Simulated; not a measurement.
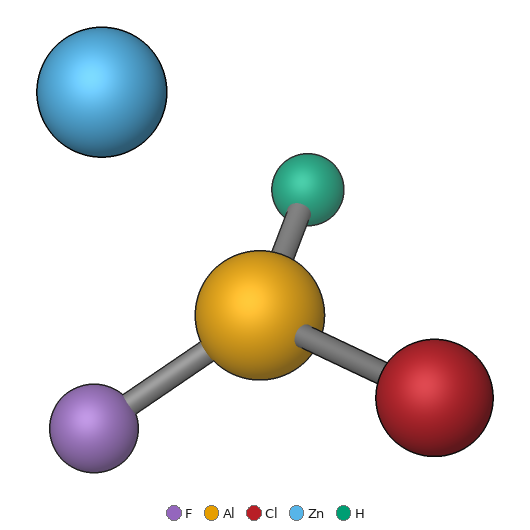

Starting geometry of the run.

Input:

```yaml
crystal:
  periodic: [false, false, false]
  atoms:
    - {symbol: F, position_ang: [0.556712, 0.757425, 1.477357]}
    - {symbol: Al, position_ang: [-0.061828, -0.299153, 0.368988]}
    - {symbol: Cl, position_ang: [1.311053, -1.555348, -0.607374]}
    - {symbol: Zn, position_ang: [-0.165410, 1.678225, -1.684468]}
    - {symbol: H, position_ang: [-1.590726, -0.654849, 0.404096]}
basis:
  gaussian: {orbitals: "6-31G*"}
hamiltonian: {xc: {name: r2SCAN}, dispersion: rvv10}
md: {timestep: 2 fs, n_steps: 50, ensemble: nvt_langevin, temperature: 700, initial_velocities: maxwell_boltzmann, friction: 0.01, seed: 432}
```

Command:

```sh
dft run in.yaml --threads 2 --pin off --events-out ev --progress --plain --max-ram 4352MiB
```

What the program printed (its end):

```
mean field -70259.57426136 eV, -2581.9917304552 hartree, gradient 1.1e-5 eV, S^2 0.000000; 1 other end points of the search recorded, 0 dependent functions left out
the calculation of the forces begins
reference -70259.57427553 eV, -2581.9917309757 hartree; 35, 35 occupied and 56, 56 virtual orbitals, 985 factors
md step    50: t =   100.00 fs  T =   582.5 K  F+E_penalty+E_count = -70259.57426136 eV  E_kin = 0.376444 eV  (29 SCF iters)
Total energy: -70259.57427553 eV, -2581.9917309757 hartree
Atom 0 at     0.225059     0.863908     1.053357 Å, force    -0.221669    -0.446016    -0.388787 eV/Å
Atom 1 at    -0.378046    -0.364539     0.039230 Å, force    -0.075520     0.073276     0.670473 eV/Å
Atom 2 at     1.037801    -1.775868    -0.666406 Å, force     0.137358    -0.032450    -0.045615 eV/Å
Atom 3 at    -0.136950     1.359166    -1.602915 Å, force    -0.021593     0.179407    -0.172240 eV/Å
Atom 4 at    -1.860354    -0.932154     0.261328 Å, force     0.181423     0.225783    -0.063831 eV/Å
Dipole moment:    -0.168751     0.680606    -0.526267 e Å
```

The run converged.

The run behind this (5 atoms in its input) needed 4.1 min of wall time on 2 threads of Arm Neoverse V2. The host was shared, and the program was a development build.
